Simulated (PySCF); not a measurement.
Atomic calculation, with input and output: Tb²⁺

Tb²⁺, configuration 1s2 2s2 2p6 3s2 3p6 3d10 4s2 4p6 4d10 4f8 5s2 5p6 6s1, multiplicity 8. Computed at this level: unrestricted PBE, cc-pwCVTZ-X2C, spin-free X2C-1e, Gaussian nucleus (PySCF).

Input:
```python
from pyscf import gto, scf, dft, mp, cc
import basis_set_exchange as bse
mol = gto.M(atom="Tb 0 0 0", charge=2, spin=7, symmetry="D2h",
            basis=gto.basis.parse(bse.get_basis("cc-pwCVTZ-X2C", elements=["Tb"], fmt="nwchem", header=False)),
            nucmod="G")
mf = dft.UKS(mol, xc="PBE").sfx2c1e()
mf.irrep_nelec = {'Ag': (10, 9), 'B1g': (2, 2), 'B2g': (2, 2), 'B3g': (2, 2), 'Au': (1, 0), 'B1u': (6, 4), 'B2u': (6, 5), 'B3u': (6, 4)}
mf.kernel()
```

The script is an equivalent of what the driver set up; the driver started from orbitals of its own, so the log can be shorter than this script's would be, and it computed the properties (radii, ⟨L²⟩, response) afterwards. It held the occupations shell by shell, which the script's counts by irreducible representation don't always enforce.

Hardware: 2 threads of Arm Neoverse N1, 77 GiB of memory available, shared host.

Launched within a batch (the task file carries these settings):
```bash
OMP_NUM_THREADS=2 python <driver script> TASK.json OUT
```

Output (extracts):
```
damping factor = 0
level_shift factor = 0
DIIS = <class 'pyscf.scf.diis.CDIIS'>
diis_start_cycle = 1
diis_space = 10
diis_damp = 0
SCF conv_tol = 1e-09
SCF conv_tol_grad = None
number electrons alpha = 35  beta = 28
XC functionals = PBE
    J. P. Perdew, K. Burke, and M. Ernzerhof.,  Phys. Rev. Lett. 77, 3865 (1996)
    J. P. Perdew, K. Burke, and M. Ernzerhof.,  Phys. Rev. Lett. 78, 1396 (1997)
    J. P. Perdew, K. Burke, and M. Ernzerhof.,  Phys. Rev. Lett. 77, 3865 (1996)
    J. P. Perdew, K. Burke, and M. Ernzerhof.,  Phys. Rev. Lett. 78, 1396 (1997)
cycle= 1 E= -11707.4830954843  delta_E= -0.0451  |g|= 0.328  |ddm|= 0.424
cycle= 2 E= -11707.4640814655  delta_E= 0.019  |g|= 0.614  |ddm|= 0.182
cycle= 3 E= -11707.4933068381  delta_E= -0.0292  |g|= 0.0321  |ddm|= 0.104
cycle= 4 E= -11707.4934223696  delta_E= -0.000116  |g|= 0.00196  |ddm|= 0.0161
cycle= 5 E= -11707.4934226991  delta_E= -3.3e-07  |g|= 0.00047  |ddm|= 0.00373
cycle= 6 E= -11707.4934227294  delta_E= -3.03e-08  |g|= 2.26e-05  |ddm|= 0.000552
cycle= 7 E= -11707.4934227291  delta_E= 3.24e-10  |g|= 9.87e-06  |ddm|= 0.000187
converged SCF energy = -11707.4934227291  <S^2> = 15.752387  2S+1 = 8.0005968
```

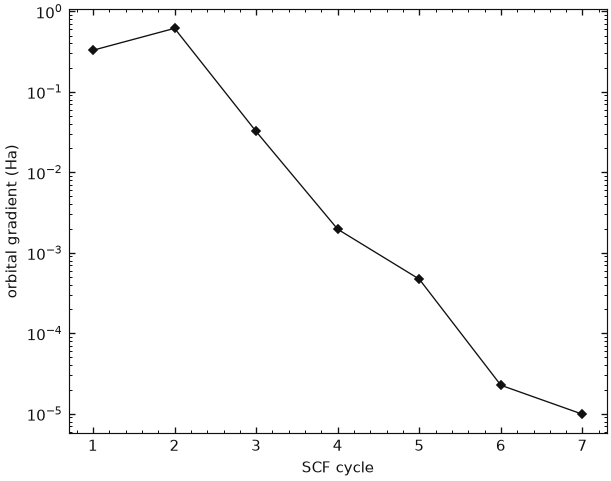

Figure 1. Convergence: orbital gradient against the SCF cycle. The residual falls almost steadily, with no more than small rises or pauses. It goes from 0.33 to 9.9×10⁻⁶ in 7 steps.

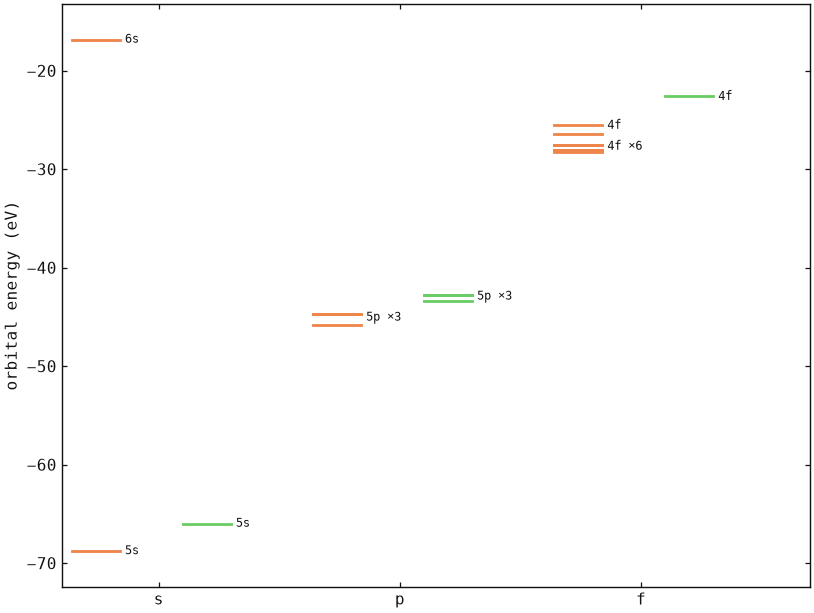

Figure 2. Orbital energies of the mean field, from the top down to −68.8 eV, by angular momentum, α spin at the left of each column and β at the right; ×n counts the orbitals under one label. Empty levels that the record names by l alone aren't drawn. The highest filled orbital is 6s α at −16.8 eV, the lowest empty one f β at −23.2 eV.

Summary:

- outcome: converged
- total energy: −11707.4934 hartree
- ⟨S²⟩: 15.752
- ⟨L²⟩: 12.01
- SCF iterations: 7
- wall time: 11 s (CPU time 20 s)

Notes:

The driver held the occupations shell by shell, and empty d levels lie below the filled 6s. The script shown fixes the counts by irreducible representation only, so by itself it can fall to another configuration. This is not the ground configuration of the species.
